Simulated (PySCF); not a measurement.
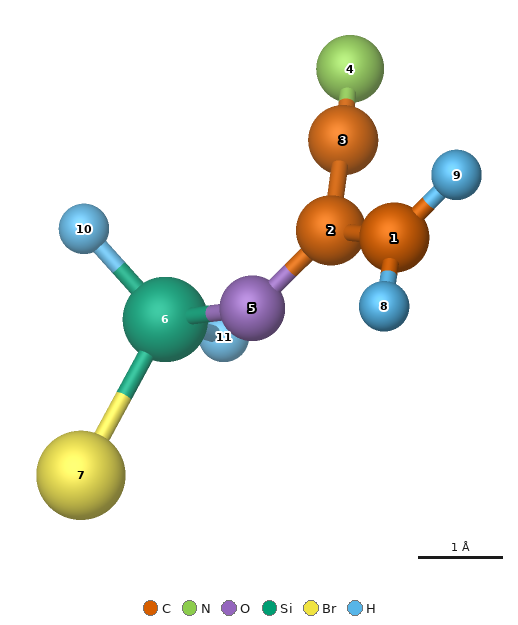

**Figure 1.** The structure (ball-and-stick view, seen at a tilt; atoms are numbered from 1 in the order of the input). Bond lengths as drawn: Br–Si 2.19 Å, C–C 1.33 to 1.42 Å, C–H 1.07 to 1.08 Å, C–N 1.15 Å, C–O 1.35 Å, H–Si 1.45 Å and O–Si 1.62 Å.

NMR shielding calculation of C₃H₄BrNOSi

The run: NMR shielding calculation of C₃H₄BrNOSi. Method and program: GIAO wB97X/6-311G** NMR shielding, non-relativistic, gas phase (PySCF 2.14.0).

The geometry comes from this level: GFN2-xTB. It belongs to a series of runs on one base structure; here: wB97X/6-311G**; guess vsap. Figures and captions count atoms from 1; the log counts them from 0 in places.

The input
```
{"job": {"kind": "nmr", "xc": "wB97X", "basis": "6-311G**", "pop": true, "scf": {"guess": "vsap"}}, "charge": 0, "multiplicity": 1}
C     -1.713376     1.251441     0.389514
C     -0.800588     0.284161     0.474140
C     -1.110823    -0.977828     1.048551
N     -1.316435    -2.009241     1.503217
O      0.460185     0.454525     0.020265
Si     1.744188    -0.541076     0.001785
Br     3.204081     0.781678    -0.951931
H     -1.465061     2.202492    -0.046973
H     -2.711583     1.099628     0.755696
H      2.197680    -0.853135     1.344470
H      1.517157    -1.689974    -0.855114
```

The first line tells a small driver script what to run in PySCF; the rest is the geometry in Å.

Launch command:
```bash
OMP_NUM_THREADS=1 python <driver script> task.json out
```

The program's output
```
final grid: 102312 points
cycle   1  E = -3108.5672057028  dE =  4.954e-01  |g| = 2.892e+00  |ddm| = 5.355e+00
cycle   2  E = -3102.3422959396  dE =  6.225e+00  |g| = 5.569e+00  |ddm| = 7.074e+00
cycle   3  E = -3110.1831309205  dE = -7.841e+00  |g| = 9.152e-01  |ddm| = 5.216e+00
cycle   4  E = -3110.2867369730  dE = -1.036e-01  |g| = 6.305e-01  |ddm| = 1.048e+00
cycle   5  E = -3110.3569368039  dE = -7.020e-02  |g| = 1.012e-01  |ddm| = 4.077e-01
cycle   6  E = -3110.3589538856  dE = -2.017e-03  |g| = 3.084e-02  |ddm| = 8.646e-02
cycle   7  E = -3110.3591640181  dE = -2.101e-04  |g| = 9.993e-03  |ddm| = 4.212e-02
cycle   8  E = -3110.3591841907  dE = -2.017e-05  |g| = 2.212e-03  |ddm| = 1.299e-02
cycle   9  E = -3110.3591861935  dE = -2.003e-06  |g| = 8.071e-04  |ddm| = 5.713e-03
cycle  10  E = -3110.3591864316  dE = -2.381e-07  |g| = 2.331e-04  |ddm| = 1.273e-03
cycle  11  E = -3110.3591864582  dE = -2.656e-08  |g| = 1.006e-04  |ddm| = 4.868e-04
cycle  12  E = -3110.3591864618  dE = -3.666e-09  |g| = 3.437e-05  |ddm| = 1.606e-04
cycle  13  E = -3110.3591864623  dE = -4.475e-10  |g| = 8.439e-06  |ddm| = 7.201e-05
converged SCF energy = -3110.3591864623

GIAO shielding tensors (ppm)
atom      isotropic    diamagn.    paramagn.     s11        s22        s33       span
  0 C       73.003     253.459    -180.456    -43.918     99.058    163.869    207.787
  1 C       57.031     249.252    -192.221    -52.240    103.632    119.700    171.940
  2 C       74.417     260.995    -186.578    -43.845    -30.860    297.957    341.803
  3 N      -38.497     343.457    -381.954   -192.177   -168.493    245.178    437.355
  4 O      234.462     397.683    -163.221    174.444    257.071    271.870     97.426
  5 Si     364.142     878.348    -514.205    328.887    364.307    399.232     70.345
  6 Br    2647.650    3123.757    -476.107   2281.940   2794.921   2866.088    584.148
  7 H       26.490      30.426      -3.935     23.054     25.238     31.179      8.126
  8 H       26.650      28.999      -2.350     23.358     25.856     30.735      7.377
  9 H       26.389      28.939      -2.551     21.713     25.598     31.855     10.142
 10 H       26.388      29.594      -3.206     21.715     25.598     31.853     10.138
```

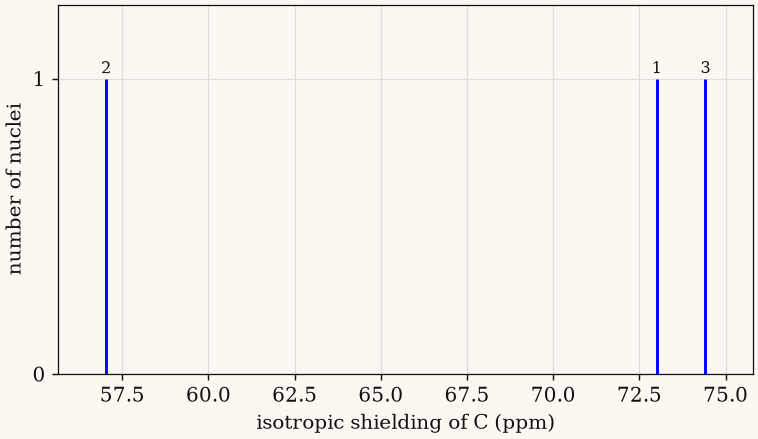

**Figure 2.** Isotropic shieldings of the carbon nuclei in this fixed geometry, labelled by atom number; shielding grows to the right, so chemical shift grows to the left. The least shielded is C2 (57.0 ppm), the most shielded C3 (74.4 ppm).

Results in brief

| quantity | value |
| --- | --- |
| outcome | converged |
| total energy | −3110.359186 hartree |
| HOMO | −10.15 eV |
| LUMO | 0.62 eV |
| dipole moment | 1.46 D |
| isotropic shielding, C | 57.0 to 74.4 ppm |
| isotropic shielding, N | −38.5 ppm |
| isotropic shielding, O | 234.5 ppm |
| isotropic shielding, Si | 364.1 ppm |
| isotropic shielding, Br | 2647.6 ppm |
| hardware | 1 CPU thread, shared host |
| wall time | 36 s |
| peak memory | 1.1 GiB |

Remarks

Settings chosen away from the usual ones: wB97X/6-311G**; guess vsap. Spin–orbit coupling is left out, which matters for the heavy atoms.

Hardware: one thread of Arm Neoverse V1. The machine was shared with other jobs.
